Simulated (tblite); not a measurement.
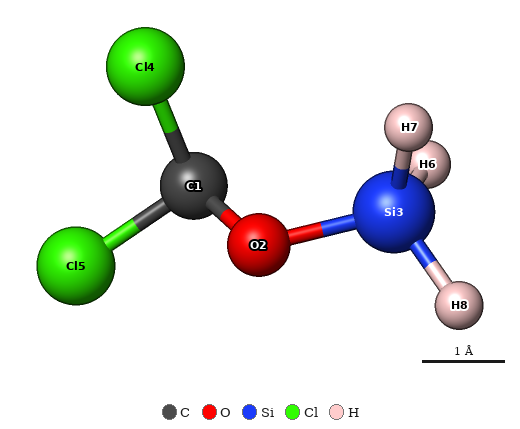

**Figure 1.** The structure as given in the input (ball-and-stick view, seen at a tilt; atoms are numbered from 1 in the order of the input). Bond lengths as drawn: C–Cl 1.78 to 1.80 Å, C–O 1.42 Å, H–Si 1.45 to 1.50 Å and O–Si 1.71 Å.

# Run report: CH3Cl2OSi, geometry relaxation

- system: CH3Cl2OSi, multiplicity 2, SMILES [SiH3]O[C](Cl)Cl
- method: GFN2-xTB geometry optimisation, gas phase (tblite 0.8.0)

## Output
```
step      E/eV     max force
  0    -504.37517    4.014
  1    -504.71498    2.330
  2    -504.92697    1.458
  3    -504.99913    0.626
  4    -505.03397    0.376
  5    -505.04870    0.287
  6    -505.05670    0.248
  7    -505.06222    0.232
  8    -505.06852    0.256
  9    -505.07632    0.288
 10    -505.08538    0.350
 11    -505.09426    0.329
 12    -505.10066    0.204
 13    -505.10371    0.150
 14    -505.10584    0.159
 15    -505.10890    0.199
 16    -505.11342    0.245
 17    -505.11942    0.271
 18    -505.12504    0.265
 19    -505.12925    0.157
 20    -505.13143    0.138
 21    -505.13320    0.134
 22    -505.13663    0.209
 23    -505.14055    0.254
 24    -505.14372    0.187
 25    -505.14570    0.143
 26    -505.14691    0.140
 27    -505.14793    0.109
 28    -505.14911    0.094
 29    -505.15022    0.108
 30    -505.15126    0.109
 31    -505.15227    0.086
 32    -505.15319    0.084
 33    -505.15379    0.109
 34    -505.15416    0.044
 35    -505.15441    0.039
 36    -505.15490    0.052
 37    -505.15510    0.040
 38    -505.15535    0.036
 39    -505.15551    0.052
 40    -505.15583    0.073
 41    -505.15630    0.092
 42    -505.15694    0.080
 43    -505.15757    0.083
 44    -505.15823    0.095
 45    -505.15920    0.130
 46    -505.16070    0.146
 47    -505.16229    0.128
 48    -505.16334    0.069
 49    -505.16371    0.061
 50    -505.16395    0.062
 51    -505.16438    0.081
 52    -505.16526    0.117
 53    -505.16714    0.144
 54    -505.16969    0.157
 55    -505.17164    0.127
 56    -505.17208    0.135
 57    -505.17314    0.138
 58    -505.17410    0.084
 59    -505.17499    0.089
 60    -505.17726    0.105
 61    -505.17986    0.101
 62    -505.18281    0.086
 63    -505.18369    0.063
 64    -505.18405    0.061
 65    -505.18433    0.043
 66    -505.18453    0.041
 67    -505.18483    0.037
 68    -505.18516    0.055
 69    -505.18536    0.053
 70    -505.18552    0.039
 71    -505.18562    0.015
 72    -505.18568    0.013
 73    -505.18570    0.008
 74    -505.18571    0.006
```

## Trajectory as extended XYZ (Å, eV, eV/Å), 26 frames, from step=0 to step=74
```
8
Properties=species:S:1:pos:R:3:forces:R:3 step=0 energy=-504.37517
C     1.3288   -0.1672    0.4029    0.3110  -0.1770  -3.9980
O     0.3322   -0.4777   -0.5564    0.2130   0.5130   3.1730
Si   -1.2378   -0.0269   -0.0546    0.1030   0.8680  -0.8300
Cl    1.9670    1.4627   -0.0045   -0.5030  -0.5080   0.8120
Cl    2.6803   -1.2888    0.1246   -0.7380   0.2270   0.6780
H    -1.3899    0.1011    1.3909    0.2310  -0.1840  -0.0380
H    -1.4389    1.3248   -0.6662    0.1270  -0.4480   0.2500
H    -2.2119   -0.9182   -0.6555    0.2560  -0.2920  -0.0470
8
Properties=species:S:1:pos:R:3:forces:R:3 step=3 energy=-504.99913
C     1.3859   -0.1600    0.2330    0.2290   0.1800  -0.1400
O     0.2870   -0.4740   -0.4271   -0.2480  -0.3990   0.0760
Si   -1.2482    0.0133   -0.0798   -0.5130  -0.0010   0.3590
Cl    1.9444    1.4557    0.0382   -0.0070   0.4090   0.0800
Cl    2.6538   -1.2945    0.1573    0.1870  -0.4430  -0.0200
H    -1.3754    0.0897    1.3790    0.0210  -0.0320  -0.0820
H    -1.4312    1.3159   -0.6606    0.0020   0.4560  -0.2030
H    -2.1863   -0.9362   -0.6590    0.3290  -0.1690  -0.0700
8
Properties=species:S:1:pos:R:3:forces:R:3 step=6 energy=-505.05670
C     1.4105   -0.1504    0.1788   -0.0930  -0.0960   0.1070
O     0.2616   -0.5009   -0.3844    0.0360  -0.0030   0.0530
Si   -1.2807    0.0307   -0.0665    0.1210   0.1140  -0.0530
Cl    1.9364    1.4838    0.0533   -0.0710  -0.0310  -0.0760
Cl    2.6580   -1.3272    0.1615   -0.0670   0.0150  -0.1350
H    -1.3737    0.0860    1.3802   -0.1200   0.0590   0.2020
H    -1.4288    1.3468   -0.6735    0.0050   0.0800  -0.0170
H    -2.1533   -0.9590   -0.6683    0.1900  -0.1370  -0.0820
8
Properties=species:S:1:pos:R:3:forces:R:3 step=9 energy=-505.07632
C     1.4020   -0.1607    0.1919    0.1210   0.0410   0.0790
O     0.2591   -0.5132   -0.3692   -0.1790   0.1010   0.0900
Si   -1.2789    0.0505   -0.0612   -0.0070  -0.0530   0.0710
Cl    1.9219    1.4885    0.0424   -0.0940  -0.2360  -0.0400
Cl    2.6519   -1.3386    0.1357   -0.0660   0.1000  -0.1080
H    -1.3951    0.0964    1.4070   -0.0740   0.0710  -0.2390
H    -1.4270    1.3734   -0.6814    0.0410  -0.1440   0.0980
H    -2.1040   -0.9865   -0.6840    0.2570   0.1200   0.0490
8
Properties=species:S:1:pos:R:3:forces:R:3 step=12 energy=-505.10066
C     1.3970   -0.1721    0.2138   -0.0780   0.0160  -0.0290
O     0.2412   -0.5153   -0.3283    0.0640  -0.0480   0.1330
Si   -1.2768    0.0716   -0.0475   -0.1100  -0.0710   0.0450
Cl    1.8909    1.4654    0.0224    0.0700   0.1050   0.0080
Cl    2.6363   -1.3416    0.0845    0.1220  -0.0770  -0.0760
H    -1.4363    0.1221    1.4122   -0.0780   0.0850  -0.1680
H    -1.4186    1.3873   -0.6764    0.0210  -0.0890   0.0830
H    -2.0038   -1.0076   -0.6996   -0.0120   0.0780   0.0040
8
Properties=species:S:1:pos:R:3:forces:R:3 step=15 energy=-505.10890
C     1.3974   -0.1733    0.2150    0.1480  -0.0130   0.0460
O     0.2354   -0.5227   -0.2960    0.0170  -0.0430   0.0590
Si   -1.2844    0.0709   -0.0420    0.0970  -0.0340  -0.0750
Cl    1.8890    1.4691    0.0185    0.0360  -0.0140  -0.0020
Cl    2.6432   -1.3489    0.0590   -0.0100   0.0740  -0.0710
H    -1.4610    0.1414    1.3987   -0.1260   0.0690   0.1370
H    -1.4133    1.3822   -0.6653    0.0010   0.0400  -0.0090
H    -1.9763   -1.0088   -0.7067   -0.1630  -0.0800  -0.0840
8
Properties=species:S:1:pos:R:3:forces:R:3 step=18 energy=-505.12504
C     1.4195   -0.1797    0.2366    0.1870   0.0090  -0.0270
O     0.2385   -0.5490   -0.2103    0.0430   0.0840   0.0650
Si   -1.2855    0.0556   -0.0395    0.0280  -0.0050   0.0880
Cl    1.8968    1.4764    0.0062   -0.0710  -0.2550   0.0140
Cl    2.6643   -1.3502   -0.0211   -0.0660   0.1770  -0.0250
H    -1.5506    0.2040    1.3893   -0.0700  -0.0770   0.0320
H    -1.3998    1.3755   -0.6400    0.0370   0.0760  -0.1480
H    -1.9533   -1.0228   -0.7401   -0.0880  -0.0090   0.0010
8
Properties=species:S:1:pos:R:3:forces:R:3 step=21 energy=-505.13320
C     1.4392   -0.1831    0.2435   -0.1020  -0.0330   0.0210
O     0.2421   -0.5519   -0.1658   -0.0230   0.0030   0.0530
Si   -1.2841    0.0517   -0.0323   -0.0410   0.0580  -0.0010
Cl    1.8944    1.4602    0.0019    0.0230   0.0840  -0.0010
Cl    2.6713   -1.3378   -0.0589    0.1150  -0.0460  -0.0520
H    -1.5952    0.2215    1.3873   -0.0340  -0.1090  -0.0040
H    -1.3892    1.3757   -0.6430    0.0600  -0.0460  -0.1030
H    -1.9487   -1.0265   -0.7514    0.0030   0.0890   0.0870
8
Properties=species:S:1:pos:R:3:forces:R:3 step=24 energy=-505.14372
C     1.4564   -0.1949    0.2568   -0.0240  -0.0100   0.0560
O     0.2383   -0.5557   -0.0802   -0.0460  -0.1090   0.0010
Si   -1.2901    0.0617   -0.0177    0.1020   0.0660  -0.0760
Cl    1.8924    1.4483   -0.0037    0.0360   0.1840   0.0050
Cl    2.7032   -1.3240   -0.1311   -0.0980  -0.0210  -0.0390
H    -1.6743    0.2199    1.3826   -0.0040  -0.0400   0.0170
H    -1.3563    1.3677   -0.6767    0.0600  -0.0760  -0.0050
H    -1.9396   -1.0132   -0.7487   -0.0250   0.0060   0.0410
8
Properties=species:S:1:pos:R:3:forces:R:3 step=27 energy=-505.14793
C     1.4558   -0.1943    0.2622    0.0230   0.0680  -0.0050
O     0.2386   -0.5631   -0.0724    0.0480  -0.0030   0.0140
Si   -1.2838    0.0670   -0.0200   -0.0010  -0.0600   0.0370
Cl    1.8964    1.4609   -0.0009   -0.0580  -0.0480   0.0260
Cl    2.7011   -1.3209   -0.1405   -0.1050   0.0210  -0.0220
H    -1.6810    0.2047    1.3823    0.0300   0.0070  -0.0450
H    -1.3425    1.3595   -0.6922    0.0640   0.0260  -0.0180
H    -1.9547   -1.0040   -0.7374    0.0010  -0.0110   0.0120
8
Properties=species:S:1:pos:R:3:forces:R:3 step=30 energy=-505.15126
C     1.4624   -0.1898    0.2750   -0.0670  -0.0550  -0.0350
O     0.2403   -0.5755   -0.0267    0.0270   0.0960   0.0460
Si   -1.2764    0.0670   -0.0143   -0.0300  -0.0140  -0.0090
Cl    1.8841    1.4632   -0.0008   -0.0500   0.0170   0.0220
Cl    2.6841   -1.3154   -0.1866    0.0290  -0.0160  -0.0110
H    -1.7151    0.2111    1.3735    0.0480   0.0250  -0.0180
H    -1.3105    1.3542   -0.7037    0.0620  -0.0180   0.0180
H    -1.9389   -1.0050   -0.7352   -0.0190  -0.0350  -0.0110
8
Properties=species:S:1:pos:R:3:forces:R:3 step=33 energy=-505.15379
C     1.4697   -0.1919    0.2821    0.0430  -0.0030   0.0510
O     0.2395   -0.5778    0.0469   -0.1020  -0.0370  -0.0160
Si   -1.2741    0.0632   -0.0092   -0.0050   0.0290  -0.0580
Cl    1.8619    1.4666    0.0032    0.0040   0.0380   0.0070
Cl    2.6711   -1.3105   -0.2498    0.0430   0.0000  -0.0230
H    -1.7567    0.2299    1.3566    0.0200   0.0220   0.0630
H    -1.2616    1.3432   -0.7105    0.0260  -0.0070  -0.0050
H    -1.9199   -1.0129   -0.7381   -0.0300  -0.0420  -0.0180
8
Properties=species:S:1:pos:R:3:forces:R:3 step=36 energy=-505.15490
C     1.4689   -0.1925    0.2860   -0.0030   0.0240   0.0060
O     0.2373   -0.5788    0.0510   -0.0090  -0.0340  -0.0110
Si   -1.2755    0.0628   -0.0140   -0.0400  -0.0190   0.0270
Cl    1.8586    1.4713    0.0081   -0.0130  -0.0380   0.0200
Cl    2.6706   -1.3069   -0.2563    0.0230   0.0200  -0.0120
H    -1.7510    0.2298    1.3589    0.0260   0.0230  -0.0190
H    -1.2482    1.3404   -0.7161    0.0050   0.0110  -0.0190
H    -1.9308   -1.0164   -0.7364    0.0110   0.0110   0.0080
8
Properties=species:S:1:pos:R:3:forces:R:3 step=39 energy=-505.15551
C     1.4650   -0.1924    0.2899   -0.0220  -0.0340  -0.0310
O     0.2345   -0.5815    0.0488    0.0110  -0.0280  -0.0010
Si   -1.2794    0.0613   -0.0158    0.0400   0.0120   0.0030
Cl    1.8534    1.4694    0.0138   -0.0130   0.0070   0.0250
Cl    2.6716   -1.3013   -0.2600    0.0040   0.0210   0.0030
H    -1.7404    0.2342    1.3596   -0.0050   0.0260   0.0020
H    -1.2396    1.3392   -0.7202   -0.0170  -0.0160  -0.0080
H    -1.9352   -1.0191   -0.7350    0.0030   0.0120   0.0070
8
Properties=species:S:1:pos:R:3:forces:R:3 step=42 energy=-505.15694
C     1.4581   -0.2007    0.2929    0.0320  -0.0550  -0.0080
O     0.2290   -0.6034    0.0696    0.0190   0.0200  -0.0220
Si   -1.2772    0.0590   -0.0144    0.0680   0.0250  -0.0350
Cl    1.8335    1.4652    0.0347   -0.0530   0.0480   0.0290
Cl    2.6754   -1.2796   -0.2913   -0.0050  -0.0310  -0.0010
H    -1.7390    0.2613    1.3546   -0.0240   0.0180   0.0320
H    -1.2141    1.3283   -0.7339   -0.0230  -0.0250  -0.0090
H    -1.9357   -1.0204   -0.7311   -0.0150   0.0020   0.0150
8
Properties=species:S:1:pos:R:3:forces:R:3 step=45 energy=-505.15920
C     1.4486   -0.2172    0.2903    0.0870   0.0770   0.0560
O     0.2259   -0.6336    0.0639    0.0090   0.0280  -0.0550
Si   -1.2654    0.0595   -0.0180   -0.0730  -0.0220   0.0340
Cl    1.7971    1.4670    0.0781   -0.0740  -0.0330   0.0350
Cl    2.6837   -1.2535   -0.3121    0.0510  -0.0920  -0.0410
H    -1.7132    0.2927    1.3552    0.0020   0.0130  -0.0430
H    -1.1909    1.3106   -0.7625   -0.0110   0.0170  -0.0230
H    -1.9558   -1.0156   -0.7138    0.0090   0.0110   0.0360
8
Properties=species:S:1:pos:R:3:forces:R:3 step=48 energy=-505.16334
C     1.4379   -0.2397    0.2888   -0.0060   0.0500   0.0070
O     0.2269   -0.6681    0.0104    0.0060   0.0100  -0.0050
Si   -1.2532    0.0600   -0.0235   -0.0490  -0.0060   0.0180
Cl    1.7263    1.4625    0.1567    0.0350  -0.0460   0.0370
Cl    2.7086   -1.2280   -0.3231    0.0100  -0.0060  -0.0250
H    -1.6474    0.3419    1.3577    0.0100   0.0070  -0.0610
H    -1.1763    1.2867   -0.8086   -0.0140   0.0260  -0.0080
H    -1.9927   -1.0055   -0.6770    0.0090  -0.0340   0.0360
8
Properties=species:S:1:pos:R:3:forces:R:3 step=51 energy=-505.16438
C     1.4335   -0.2429    0.2885   -0.0080  -0.0690  -0.0100
O     0.2253   -0.6766    0.0009   -0.0060   0.0330   0.0010
Si   -1.2553    0.0570   -0.0263    0.0520   0.0160  -0.0600
Cl    1.7130    1.4561    0.1833    0.0470   0.0380   0.0330
Cl    2.7154   -1.2179   -0.3323   -0.0370   0.0190  -0.0090
H    -1.6289    0.3635    1.3506   -0.0250   0.0040   0.0210
H    -1.1717    1.2816   -0.8173   -0.0260  -0.0050  -0.0120
H    -2.0014   -1.0110   -0.6662    0.0040  -0.0360   0.0360
8
Properties=species:S:1:pos:R:3:forces:R:3 step=54 energy=-505.16969
C     1.4198   -0.2764    0.2870    0.1300  -0.0850   0.0260
O     0.2206   -0.7118   -0.0237   -0.0220   0.0510  -0.0380
Si   -1.2434    0.0572   -0.0523   -0.0070  -0.0100  -0.1100
Cl    1.6618    1.4302    0.3474    0.0280   0.0130   0.0160
Cl    2.7308   -1.1599   -0.4162   -0.1220   0.0560   0.0090
H    -1.5756    0.4665    1.3035   -0.0370   0.0130   0.1360
H    -1.1503    1.2517   -0.8926   -0.0290  -0.0960  -0.0460
H    -2.0338   -1.0478   -0.5720    0.0590   0.0580   0.0070
8
Properties=species:S:1:pos:R:3:forces:R:3 step=57 energy=-505.17314
C     1.4297   -0.2921    0.2968   -0.0320   0.0660   0.0050
O     0.2233   -0.7046   -0.0175   -0.0080  -0.0180  -0.0130
Si   -1.2371    0.0675   -0.0637   -0.0230   0.0440   0.1280
Cl    1.6655    1.4168    0.3974    0.0620   0.0340   0.0460
Cl    2.7198   -1.1436   -0.4627   -0.0020  -0.0290  -0.0280
H    -1.5976    0.4836    1.2913    0.0440   0.0300  -0.0020
H    -1.1538    1.2398   -0.9324   -0.0070  -0.0760  -0.0340
H    -2.0199   -1.0577   -0.5280   -0.0340  -0.0500  -0.1040
8
Properties=species:S:1:pos:R:3:forces:R:3 step=60 energy=-505.17726
C     1.4201   -0.3051    0.2993    0.0480   0.0320  -0.0240
O     0.2187   -0.7264   -0.0233    0.0210   0.0720   0.0250
Si   -1.2364    0.0620   -0.0658   -0.0350  -0.0430   0.0110
Cl    1.6384    1.4044    0.4850    0.0150  -0.1040   0.0060
Cl    2.7203   -1.1032   -0.5126   -0.0840   0.0410   0.0240
H    -1.5594    0.5465    1.2746    0.0150  -0.0090   0.0090
H    -1.1283    1.2008   -0.9768   -0.0380  -0.0740  -0.0330
H    -2.0434   -1.0692   -0.4993    0.0590   0.0850  -0.0180
8
Properties=species:S:1:pos:R:3:forces:R:3 step=63 energy=-505.18369
C     1.4342   -0.3169    0.3120    0.0030   0.0290  -0.0180
O     0.2179   -0.7148    0.0236    0.0380  -0.0010   0.0510
Si   -1.2399    0.0606   -0.0618    0.0020   0.0060  -0.0370
Cl    1.6685    1.3725    0.6122    0.0020  -0.0620  -0.0060
Cl    2.6838   -1.0490   -0.6319   -0.0430   0.0260   0.0270
H    -1.5848    0.6252    1.2418    0.0380  -0.0230  -0.0190
H    -1.1178    1.1234   -1.0579   -0.0460  -0.0040   0.0000
H    -2.0321   -1.0913   -0.4568    0.0060   0.0290   0.0010
8
Properties=species:S:1:pos:R:3:forces:R:3 step=66 energy=-505.18453
C     1.4367   -0.3174    0.3106    0.0110   0.0050   0.0150
O     0.2185   -0.7088    0.0248    0.0140   0.0000   0.0330
Si   -1.2414    0.0613   -0.0666    0.0040   0.0070  -0.0170
Cl    1.6835    1.3619    0.6425   -0.0120  -0.0230  -0.0070
Cl    2.6794   -1.0401   -0.6466   -0.0160   0.0080   0.0030
H    -1.5832    0.6367    1.2328    0.0360  -0.0130  -0.0140
H    -1.1315    1.1135   -1.0747   -0.0350   0.0000  -0.0020
H    -2.0320   -1.0973   -0.4417   -0.0010   0.0150  -0.0100
8
Properties=species:S:1:pos:R:3:forces:R:3 step=69 energy=-505.18536
C     1.4343   -0.3205    0.3102    0.0180  -0.0460   0.0200
O     0.2181   -0.7115    0.0156   -0.0010   0.0060   0.0020
Si   -1.2402    0.0630   -0.0738    0.0140   0.0190   0.0160
Cl    1.6760    1.3496    0.6733   -0.0010   0.0200  -0.0090
Cl    2.6834   -1.0302   -0.6488   -0.0180   0.0160   0.0000
H    -1.5523    0.6478    1.2288    0.0110  -0.0050  -0.0220
H    -1.1501    1.1058   -1.0939   -0.0140  -0.0030   0.0050
H    -2.0393   -1.0941   -0.4302   -0.0100  -0.0070  -0.0130
8
Properties=species:S:1:pos:R:3:forces:R:3 step=72 energy=-505.18568
C     1.4360   -0.3241    0.3165    0.0010  -0.0010   0.0000
O     0.2185   -0.7130    0.0253   -0.0010  -0.0090   0.0000
Si   -1.2381    0.0634   -0.0731   -0.0030  -0.0130   0.0000
Cl    1.6749    1.3492    0.6748    0.0050   0.0070   0.0010
Cl    2.6785   -1.0253   -0.6568   -0.0030   0.0030   0.0010
H    -1.5495    0.6509    1.2267    0.0000   0.0040  -0.0010
H    -1.1524    1.1013   -1.0974    0.0020   0.0100  -0.0020
H    -2.0380   -1.0925   -0.4349   -0.0010  -0.0010   0.0020
8
Properties=species:S:1:pos:R:3:forces:R:3 step=74 energy=-505.18571
C     1.4359   -0.3242    0.3171    0.0040   0.0020  -0.0020
O     0.2183   -0.7142    0.0283    0.0020  -0.0010   0.0010
Si   -1.2381    0.0623   -0.0732   -0.0010  -0.0020  -0.0020
Cl    1.6756    1.3497    0.6750   -0.0010  -0.0040  -0.0010
Cl    2.6769   -1.0239   -0.6595   -0.0040   0.0030   0.0030
H    -1.5509    0.6524    1.2252    0.0000   0.0000   0.0000
H    -1.1501    1.1015   -1.0968    0.0010   0.0000   0.0000
H    -2.0377   -1.0938   -0.4350    0.0000   0.0020   0.0020
```

This output came from the following input.

## The input
```
{"job": {"kind": "relax", "xc": "GFN2-xTB", "basis": "xTB"}, "charge": 0, "multiplicity": 2}
C      1.328809    -0.167225     0.402940
O      0.332243    -0.477738    -0.556395
Si    -1.237750    -0.026925    -0.054621
Cl     1.967010     1.462749    -0.004543
Cl     2.680304    -1.288765     0.124589
H     -1.389866     0.101086     1.390860
H     -1.438910     1.324834    -0.666196
H     -2.211937    -0.918188    -0.655485
```

The first line tells a small driver script what to run in tblite; the rest is the geometry in Å.

Launched with:
```bash
OMP_NUM_THREADS=1 python <driver script> task.json out
```

## Summary

| quantity | value |
| --- | --- |
| outcome | converged |
| total energy | −505.1857 eV |
| hardware | 1 CPU thread, shared host |
| wall time | 1.1 s |
| peak memory | 0.18 GiB |

Hardware used: one thread of Arm Neoverse V2. The machine was shared with other jobs.
